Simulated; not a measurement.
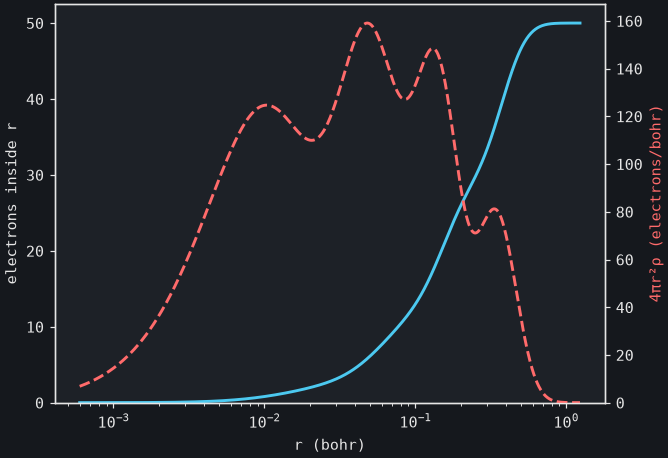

The polonium ion Po³⁴⁺ in the configuration [Kr] 4d10 4f4 (4f5/2: 4). Theory: Dirac Kohn-Sham, XLYP, spin-unpolarised, spherical densities, point nucleus (computed with the in-house radial solver).

The plot shows the number of electrons inside radius r (solid) and the radial density 4πr²ρ (dashed).

Describe it and give its main numbers.

The count levels off at 50 electrons. Half of them lie within 0.190 bohr, 90 % within 0.462 bohr and 99 % within 0.662 bohr. The radial density has minima at 0.0205, 0.0852 and 0.249 bohr, where the count stands at 2.0, 11.1 and 29.7; these part the shells that the density resolves.

Run time: the run behind this took 0.18 s of wall time on one thread of Arm Neoverse N1. The host was shared with other jobs.
